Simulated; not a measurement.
CH$_{4}$FNO (SMILES [NH3+][C@H]([O])F) (charge +1, doublet)

```csv
atom,x (Å),y (Å),z (Å)
C,-1.5824,1.8658,-2.4292
F,-2.4344,2.7007,-1.8458
N,-0.2183,2.5489,-2.2670
O,-1.8070,1.5642,-3.6797
H,0.5335,1.9853,-2.6908
H,-0.2342,3.4675,-2.7388
H,0.0046,2.7170,-1.2744
H,-1.5413,0.8819,-1.8941
```

Geometry: PBE0-D3(BJ)/def2-SVP.

The calculation used isolated molecule in a Gaussian basis; Kohn-Sham density functional theory, functional PBE0.

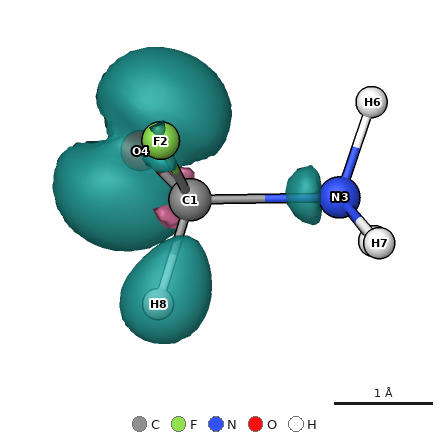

Figure 1. Isosurfaces of the spin density (α minus β) at +0.06 (teal) and −0.06 e/Å³ (pink), seen from one side.

> Describe the spin distribution.

The unpaired spin (1 electron) lies mostly on O4 (about 0.8) and H8 (about 0.1), in electrons by Hirshfeld's partition.

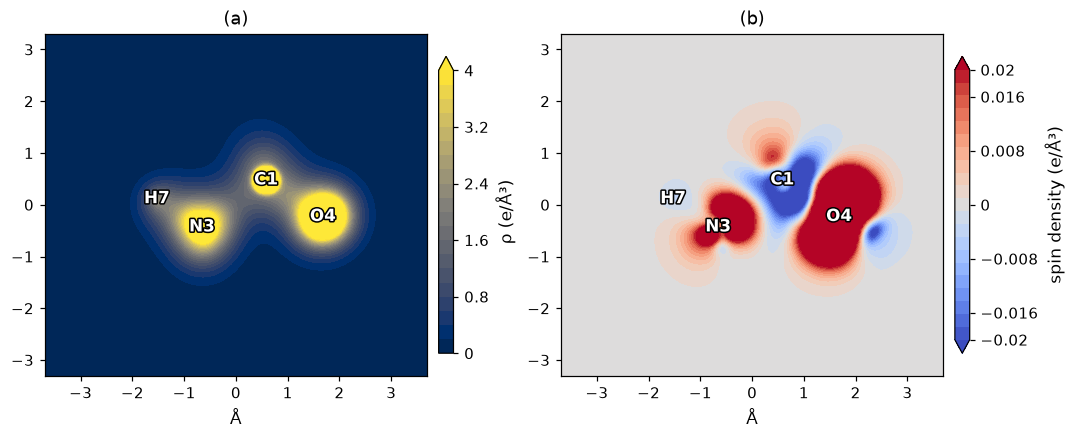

Figure 2. (a) total electron density; (b) spin density (α minus β) on the plane of atoms N3, C1 and O4.

> What do the fields say about this system?

Atoms in the plane: C, N, O and H.
C–O (1.31 Å): the density is about 2.7 e/Å³ at the midpoint.
C–N (1.53 Å): the density is about 1.7 e/Å³ at the midpoint.
N–H (1.03 Å): ρ is about 2.9 e/Å³ halfway.

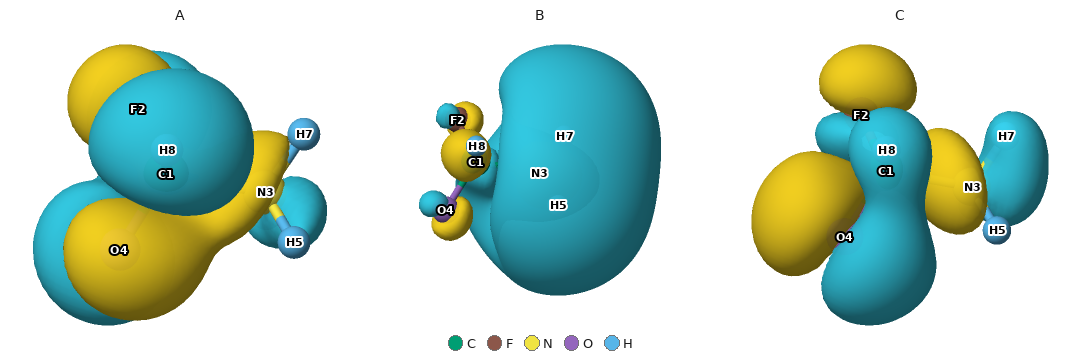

Figure 3. Three frontier orbitals at ±0.06 Å⁻³ᐟ² (yellow and cyan are the two phases), in no order.

> Which picture is the HOMO−1, the HOMO and the LUMO? All are α orbitals.

A is the HOMO−1 (α) (−16.63 eV). By Hirshfeld shares it lies mainly on O4 (about 40 %), F2 (about 20 %), C1 (about 15 %) and H8 (about 15 %). C is the HOMO (α) (−16.31 eV). By Hirshfeld shares it lies mainly on O4 (about 70 %), F2 (about 10 %), C1 (about 10 %) and N3 (about 10 %); largely a lone pair of O4. B is the LUMO (α) (−5.57 eV). By Hirshfeld shares it lies mainly on H7 (about 25 %), H5 (about 25 %), N3 (about 20 %) and H6 (about 20 %).

> What is the gap between the highest occupied and lowest empty α orbitals?

10.74 eV between the orbital energies.

The run behind this (8 atoms in its input) took 20 s of wall time on one thread of Arm Neoverse V2. Command: `dft run input.yaml --threads 1 --pin off --max-ram 2610MiB --events-out events.jsonl --progress --plain --runs-dir runs`. The host was shared with other jobs. The program was a development build.
